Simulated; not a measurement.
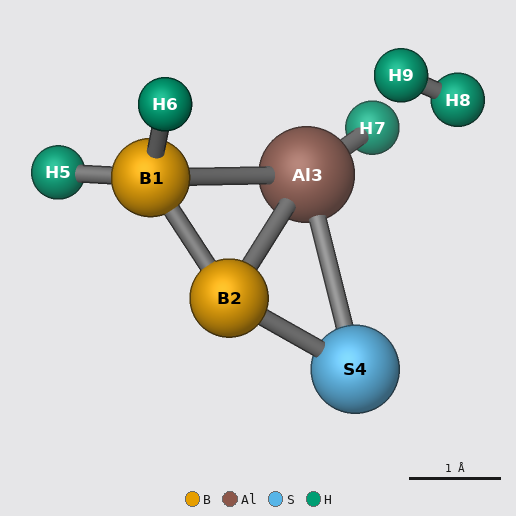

The atoms are numbered. The computed structure is the end point of a PBE0-D4/def2-TZVP optimisation. No frequency run is at hand to confirm it as a minimum.

Give these bond angles: B1–B2–S4, B1–Al3–B2, B1–Al3–S4, B1–Al3–H7, B2–B1–Al3, B2–B1–H6, B2–Al3–H7, B2–S4–Al3, Al3–B1–H5, Al3–B1–H6, Al3–B2–S4, S4–Al3–H7.

| angle | degrees |
| --- | --- |
| B1–B2–S4 | 145.1 |
| B1–Al3–B2 | 42.9 |
| B1–Al3–S4 | 87.9 |
| B1–Al3–H7 | 151.7 |
| B2–B1–Al3 | 65.9 |
| B2–B1–H6 | 118.9 |
| B2–Al3–H7 | 159.3 |
| B2–S4–Al3 | 61.0 |
| Al3–B1–H5 | 108.9 |
| Al3–B1–H6 | 110.1 |
| Al3–B2–S4 | 73.9 |
| S4–Al3–H7 | 117.4 |

The PBE0-D4/def2-TZVP run behind this (9 atoms in its input) needed 64 s of wall time on 2 threads of Arm Neoverse V1. The host was shared with other jobs. The program was a development build.
